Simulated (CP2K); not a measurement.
# BH2Cl (SMILES BCl) at PBE/DZVP-MOLOPT-SR-GTH (core potential)

Aim: the vertical ionisation energy of BH2Cl at PBE/DZVP-MOLOPT-SR-GTH (core potential), from 2 runs. 

Program for the calculation: CP2K 2026.2.

2 further runs of the same task are left out: 2 set aside as unsound or not needed.

## Step 1: The molecule

BH2Cl: 4 atoms, total charge 0, spin state singlet. As SMILES, `BCl`. The shape is that of a PBE0-D4/def2-TZVP optimisation.

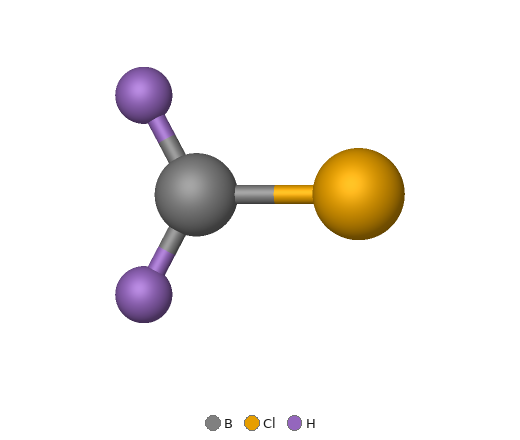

Viewed from a chosen angle; boron grey, chlorine amber, hydrogen purple.

## Step 2: The energy at PBE/DZVP-MOLOPT-SR-GTH (core potential)

qs.inp reads:

```
&FORCE_EVAL
   METHOD QUICKSTEP
   &DFT
      BASIS_SET_FILE_NAME BASIS_MOLOPT
      POTENTIAL_FILE_NAME GTH_POTENTIALS
      CHARGE 0
      MULTIPLICITY 1
      &QS
         METHOD GPW
         EPS_DEFAULT 1.0E-10
      &END
      ! plane-wave cutoff in Ry
      &MGRID
         CUTOFF 400
         REL_CUTOFF 50
         NGRIDS 4
      &END
      ! no periodic images
      &POISSON
         PERIODIC NONE
         POISSON_SOLVER MULTIPOLE
      &END
      &SCF
         SCF_GUESS ATOMIC
         EPS_SCF 1.0E-06
         MAX_SCF 30
         &OT ON
            MINIMIZER DIIS
            PRECONDITIONER FULL_ALL
         &END
         &OUTER_SCF
            EPS_SCF 1.0E-06
            MAX_SCF 10
         &END
      &END
      &XC
         &XC_FUNCTIONAL PBE
         &END
      &END
      ! extra output
      &PRINT
         &MOMENTS
            PERIODIC F
            REFERENCE COM
            MAX_MOMENT 1
         &END
         &MO_CUBES
            NLUMO 1
            NHOMO -1
            WRITE_CUBE F
         &END
         &HIRSHFELD OFF
         &END
      &END
   &END
   ! atoms, cell and kinds
   &SUBSYS
      &CELL
         ABC [angstrom] 9.5 8.4 8.6
         PERIODIC NONE
      &END
      &COORD
         UNIT bohr
         B     -0.2205310     0.0410071    -0.1422964
         Cl     2.5794762    -0.7470087     1.3628705
         H     -2.0904150    -1.0573018     0.4542902
         H     -0.1636503     1.6493530    -1.7132257
      &END
      &TOPOLOGY
         &CENTER_COORDINATES
         &END
      &END
      &KIND B
         BASIS_SET DZVP-MOLOPT-SR-GTH-q3
         POTENTIAL GTH-PBE-q3
      &END
      &KIND Cl
         BASIS_SET DZVP-MOLOPT-SR-GTH-q7
         POTENTIAL GTH-PBE-q7
      &END
      &KIND H
         BASIS_SET DZVP-MOLOPT-SR-GTH-q1
         POTENTIAL GTH-PBE-q1
      &END
   &END
&END

&GLOBAL
   PROJECT_NAME qs
   RUN_TYPE ENERGY
   PRINT_LEVEL MEDIUM
&END
```

Launch:

```sh
$ OMP_NUM_THREADS=1 cp2k.psmp qs.inp > qs.out
```

Output (excerpt; [...] marks lines left out):

```text
CP2K| version string:                                       CP2K version 2026.2
[...]
 GLOBAL| Method name                                                        CP2K
[...]
 GLOBAL| Run type                                                         ENERGY
[...]
 DFT| Spin restricted Kohn-Sham (RKS) calculation                            RKS
 DFT| Multiplicity                                                             1
[...]
 DFT| Charge                                                                   0
[...]
 FUNCTIONAL| PBE:
 QS| Method:                                                                 GPW
[...]
 QS| Density cutoff [a.u.]:                                                200.0
[...]
 QS| Relative density cutoff [a.u.]:                                        25.0
[...]
                             - Atoms:                                          4
[...]
                             - Spherical basis functions:                     36
[...]
 Number of electrons:                                                         12
[...]
     1 OT DIIS     0.15E+00    0.7     0.19017929       -17.8869915025 -1.79E+01
[...]
     3 OT DIIS     0.15E+00    0.7     0.00000053       -18.9946127804 -3.30E-11
  *** SCF run converged in     3 steps ***
[...]
  Overlap energy of the core charge distribution:               0.00000353958729
  Self energy of the core charge distribution:                -42.59415469879973
  Core Hamiltonian energy:                                     10.71954023969981
  Hartree energy:                                              17.53520375813380
  Exchange-correlation energy:                                 -4.65520561903940
  Total energy:                                               -18.99461278041823
[...]
                     Mulliken Population Analysis
 #  Atom  Element  Kind  Atomic population                           Net charge
       1     B        1          3.085882                             -0.085882
       2     Cl       2          7.061419                             -0.061419
       3     H        3          0.926436                              0.073564
       4     H        3          0.926263                              0.073737
 # Total charge                             12.000000                 -0.000000
[...]
  Dipole moment [Debye]
    X= -0.3729719E+00 Y=  0.1086894E+00 Z= -0.2049326E+00  Total=      0.4392252
[...]
 HOMO - LUMO gap [eV] :    4.453796
 ENERGY| Total FORCE_EVAL ( QS ) energy [hartree]            -18.994612780418226
[...]
```

Wall time 25 s (1 thread of Arm Neoverse V2, shared host); peak memory 0.61 GiB.

## Step 3: The doublet cation

mol.inp reads:

```
&GLOBAL
  PROJECT_NAME mol
  RUN_TYPE ENERGY
  PRINT_LEVEL MEDIUM
&END GLOBAL

&FORCE_EVAL
  METHOD QS
  &DFT
    BASIS_SET_FILE_NAME BASIS_MOLOPT
    POTENTIAL_FILE_NAME GTH_POTENTIALS
    CHARGE 1
    MULTIPLICITY 2
    UNRESTRICTED_KOHN_SHAM T
    &QS
      METHOD GPW
      EPS_DEFAULT 1.0E-10
    &END QS
    &MGRID
      CUTOFF 400
      REL_CUTOFF 50
      NGRIDS 4
    &END MGRID
    &POISSON
      PERIODIC NONE
      POISSON_SOLVER MULTIPOLE
    &END POISSON
    &SCF
      SCF_GUESS ATOMIC
      EPS_SCF 1.0E-06
      MAX_SCF 40
      &OT
        MINIMIZER DIIS
        PRECONDITIONER FULL_ALL
      &END OT
      &OUTER_SCF
        EPS_SCF 1.0E-06
        MAX_SCF 8
      &END OUTER_SCF
    &END SCF
    &XC
      &XC_FUNCTIONAL PBE
      &END XC_FUNCTIONAL
    &END XC
    &PRINT
      &MOMENTS
        PERIODIC F
        REFERENCE COM
        MAX_MOMENT 1
      &END MOMENTS
      &MO_CUBES
        NLUMO 5
        NHOMO -1
        WRITE_CUBE F
      &END MO_CUBES
      &HIRSHFELD OFF
      &END HIRSHFELD
    &END PRINT
  &END DFT
  &SUBSYS
    &CELL
      ABC 9.5 8.4 8.6
      PERIODIC NONE
    &END CELL
    &COORD
      B     -0.116700     0.021700    -0.075300
      Cl     1.365000    -0.395300     0.721200
      H     -1.106200    -0.559500     0.240400
      H     -0.086600     0.872800    -0.906600
    &END COORD
    &TOPOLOGY
      &CENTER_COORDINATES
      &END CENTER_COORDINATES
    &END TOPOLOGY
    &KIND B
      BASIS_SET DZVP-MOLOPT-SR-GTH-q3
      POTENTIAL GTH-PBE-q3
    &END KIND
    &KIND Cl
      BASIS_SET DZVP-MOLOPT-SR-GTH-q7
      POTENTIAL GTH-PBE-q7
    &END KIND
    &KIND H
      BASIS_SET DZVP-MOLOPT-SR-GTH-q1
      POTENTIAL GTH-PBE-q1
    &END KIND
  &END SUBSYS
&END FORCE_EVAL
```

Launch:

```sh
$ OMP_NUM_THREADS=1 cp2k.psmp -i mol.inp -o mol.out
```

Output (excerpt; [...] marks lines left out):

```text
CP2K| version string:                                       CP2K version 2026.2
[...]
 GLOBAL| Method name                                                        CP2K
[...]
 GLOBAL| Run type                                                         ENERGY
[...]
 DFT| Spin unrestricted (spin-polarized) Kohn-Sham calculation               UKS
 DFT| Multiplicity                                                             2
[...]
 DFT| Charge                                                                   1
[...]
 FUNCTIONAL| PBE:
 QS| Method:                                                                 GPW
[...]
 QS| Density cutoff [a.u.]:                                                200.0
[...]
 QS| Relative density cutoff [a.u.]:                                        25.0
[...]
                             - Atoms:                                          4
[...]
                             - Spherical basis functions:                     36
[...]
 Number of electrons:                                                          6
[...]
     1 OT DIIS     0.15E+00    1.1     0.12589731       -17.3958579594 -1.74E+01
[...]
    33 OT DIIS     0.15E+00    1.2     0.00000078       -18.5905594836 -1.32E-10
  *** SCF run converged in    33 steps ***
[...]
  Overlap energy of the core charge distribution:               0.00000353958749
  Self energy of the core charge distribution:                -42.59415469879973
  Core Hamiltonian energy:                                     10.30259211231188
  Hartree energy:                                              18.00725046595790
  Exchange-correlation energy:                                 -4.30625090266912
  Total energy:                                               -18.59055948361157
[...]
                     Mulliken Population Analysis
 #  Atom  Element  Kind  Atomic population (alpha,beta) Net charge  Spin moment
       1     B        1         1.403099     1.310402     0.286499     0.092697
       2     Cl       2         3.587697     2.971383     0.440920     0.616314
       3     H        3         0.504641     0.359146     0.136213     0.145495
       4     H        3         0.504562     0.359069     0.136368     0.145493
 # Total charge and spin        6.000000     5.000000     1.000000     1.000000
[...]
 HOMO - LUMO gap [eV] :    1.808196
 ENERGY| Total FORCE_EVAL ( QS ) energy [hartree]            -18.590559483611571
[...]
```

Wall time 41 s (1 thread of Arm Neoverse V2, shared host); peak memory 0.77 GiB.

## Step 4: Summary of results

Level: PBE/DZVP-MOLOPT-SR-GTH (core potential).

| quantity | value |
| --- | --- |
| singlet BH2Cl: total energy | -18.99461 Eh |
| singlet BH2Cl: dipole moment | 0.44 D |
| singlet BH2Cl: HOMO energy | -7.12 eV |
| singlet BH2Cl: LUMO energy | -2.66 eV |
| singlet BH2Cl: HOMO–LUMO gap | 4.45 eV |
| doublet cation: total energy | -18.59056 Eh |
| doublet cation: HOMO energy (highest over α and β) | -16.08 eV |
| doublet cation: LUMO energy (lowest over α and β) | -14.87 eV |
| doublet cation: ⟨S²⟩ | 0.753 |
| vertical ionisation energy (to the doublet cation) | 10.995 eV |

In words: Removing an electron at fixed nuclei costs 10.99 eV (1061 kJ/mol). −ε(HOMO) before ionisation, 7.12 eV, is 3.88 eV below this ionisation energy.
